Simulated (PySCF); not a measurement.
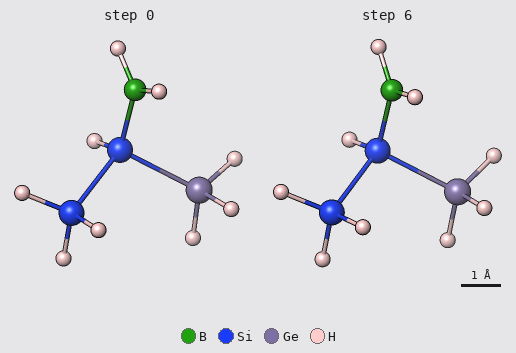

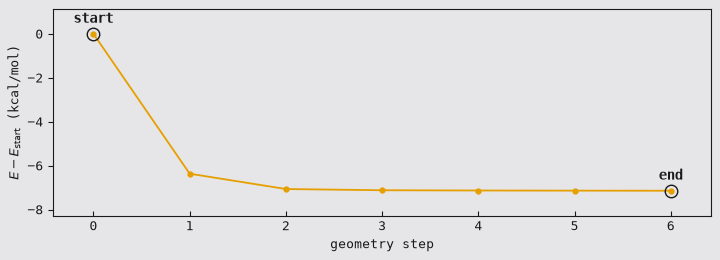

First and last geometry of a relaxation of BGeSi$_{2}$H$_{9}$, with the history of the run. The picture is a ball-and-stick view, seen at a tilt.

The start comes from GFN2-xTB. Its atoms were then displaced at random by about 0.01 Å.

The calculation used PBE0-D3(BJ)/def2-SVP geometry optimisation, gas phase in PySCF. 

**What do the curves and the structures tell?**

It converged. The largest move after the best rigid fit is that of an H atom, 0.20 Å. By element the largest moves are H 0.20 Å, Si 0.12 Å, Ge 0.04 Å, B 0.03 Å. Among the contacts that change: Ge–H 1.460 → 1.541 Å, B–Si 1.924 → 1.994 Å, B–H 1.158 → 1.209 Å, H–Si 1.449 → 1.496 Å. Among the angles between lasting bonds that change: Ge–Si–H 102.2° → 109.0°, H–Ge–H 102.1° → 108.8°, B–Si–Si 114.6° → 108.8°. After 6 geometry steps the energy has fallen by 7.14 kcal/mol.

Run time: the PBE0-D3(BJ)/def2-SVP geometry optimisation behind this (13 atoms in its input) took 51 s of wall time on one thread of Arm Neoverse V1, with a peak memory of 0.54 GiB. The host was shared, so the time is rough.
